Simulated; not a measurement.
# CsRh: one candidate of a structure search

The task: take a trial cell of CsRh to zero force and stress.

Computed with an electronic-structure code (DFT PBE, scalar-relativistic, plane waves, PAW, unless a step's input says otherwise).

## (1) The system as given

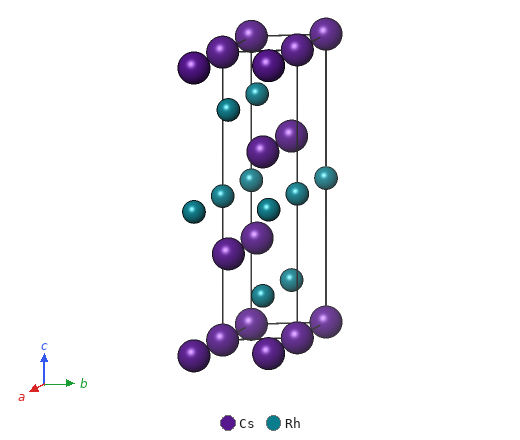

The starting structure, seen slightly off an axis (caesium purple, rhodium blue). 2×1×1 cells are drawn. Atoms on the faces are drawn again on the opposite ones. The cell drawn here is the conventional one.

Structure file:

```
CELL_PARAMETERS angstrom
2.46766 1.42471 6.45812
-2.46766 1.42471 6.45812
0.00000 -2.84941 6.45812
ATOMIC_POSITIONS crystal
Cs 0.00000 0.00000 0.00000
Rh 0.50000 0.50000 0.50000
```

A structure generator made this guess: close-packed layers stacked AB|C (R-3m, No. 166). Its size is a rough estimate.

## (2) A first look at the guess

input.yaml reads:

```yaml
crystal:
  lattice:
    - [2.46766157, 1.42470507, 6.45811785]
    - [-2.46766157, 1.42470507, 6.45811785]
    - [0.0, -2.84941014, 6.45811785]
  atoms:
    - { symbol: Cs, position: [0.0, 0.0, 0.0] }
    - { symbol: Rh, position: [0.5, 0.5, 0.5] }
basis:
  ecutwfc: 420
kpoints:
  mp_grid: { grid: [6, 6, 6] }
hamiltonian:
  xc: pbe
scf:
  occupations: { method: gaussian, width: 0.1 }
  lower_state_search: "off"
output:
  forces: true
  stress: true
  eigenvalues: true
```

Launch:

```sh
dft run input.yaml --threads 1 --pin off --max-ram 2048MiB --backend cpu --events-out ev --progress --plain --runs-dir out
```

What it wrote, cut to the lines that bear on the results:

```text
[...]
SCF converged after 9 iterations
Free energy (F): -12069.652929 eV
[...]
E sigma→0 (E₀):  -12069.611668 eV
Entropy (-TS):   -0.082523 eV (-41.261 meV/atom)
Fermi energy:    2.590964 eV
[...]
--- Forces (eV/Å), atoms counted from 1 ---
  atom   1  Cs     0.00000000     0.00000000     0.00000000
  atom   2  Rh    -0.00000000     0.00000000     0.00000000
[...]
--- Stress (GPa, compression-positive) ---
       -1.746530       0.000000       0.000000
        0.000000      -1.746530      -0.000000
        0.000000      -0.000000      -3.223851
  P = ⅓ Tr σ = -2.2390 GPa (-22.390 kbar)
--- Band table (eV; the first three rows and the last of 32) ---
  k-point 0: bands = ["-73.6353", "-41.6414", "-41.6414", "-41.5389", "-20.0839", "-6.8101", "-6.8101", "-6.7920", "1.2182", "2.3215", "2.4012", "2.4012", "2.5177", "2.5177", "4.8295", "5.6087", "6.7045"]
[...]
```

Wall time 4.9 s (1 thread of Arm Neoverse V1, shared host); peak memory 0.4 GiB.

From the probe: pressure -2.2 GPa, largest force 0.00 eV/Å, gap on this mesh none (metal). The coarse relaxation is skipped.

## (3) Spin check on a coarse mesh

Edit input.yaml of step 2 so:

```diff
@@ -7,3 +7,3 @@
     - { symbol: Cs, position: [0.0, 0.0, 0.0] }
-    - { symbol: Rh, position: [0.5, 0.5, 0.5] }
+    - { symbol: Rh, position: [0.5, 0.5, 0.5], spin: 1.0 }
 basis:
@@ -21 +21,4 @@
   eigenvalues: true
+  populations: true
+magnetization:
+  spin_polarized: true
```

Launch:

```sh
dft run input.yaml --threads 1 --pin off --max-ram 2048MiB --backend cpu --events-out ev --progress --plain --runs-dir out
```

What it wrote, cut to the lines that bear on the results:

```text
[...]
SCF converged after 67 iterations
Magnetization: 1.8324 μB (13.9162 up, 12.0838 down)
Absolute magnetization: 1.8535 μB (∫|ρ↑−ρ↓|, with the PAW one-centre terms)
Spin contamination: 0.0193 ħ² per cell (⟨S²⟩ above its minimum at these occupations)
Per-site moments (μB) at R_I (Å): [(0.00227538980211178, 1.7764320855741715), (1.7607046764234544, 1.7764320855741715)]
Free energy (F): -12069.871285 eV
[...]
  P = ⅓ Tr σ = -1.6985 GPa (-16.985 kbar)
--- Band table (eV; the first three rows and the last of 64) ---
  k-point 0 ↑: bands = ["-74.7572", "-42.8183", "-42.8183", "-42.5354", "-20.0611", "-6.7931", "-6.7931", "-6.7578", "1.0097", "1.2099", "1.2099", "1.6432", "1.7566", "1.7566", "4.7383", "5.4676", "6.6787", "6.6787"]
[...]
--- Löwdin populations: 2 sites ---
  site symbol       q [e]    m [muB]
     0     Cs      8.3899     0.0071
     1     Rh     17.5079     1.8395
  spilling = 0.003930 (of n_electrons = 26.000000)
```

Run time: 1.9 min. Hardware: 1 thread of Arm Neoverse V1, shared host; peak memory 0.6 GiB.

By site:

| atom | moment in the atom's sphere (μB) | Löwdin electrons |
| --- | --- | --- |
| Cs1 | 0.00 | 8.39 |
| Rh2 | 1.76 | 17.51 |

The same cell is solved with trial moments on Rh. The largest site moment that stays is 1.76 μB and the cell's total 1.83 μB. The workflow keeps spin only above 0.25 μB on a site, so spin is kept from here on.

(Continued in part 2 of 3.)
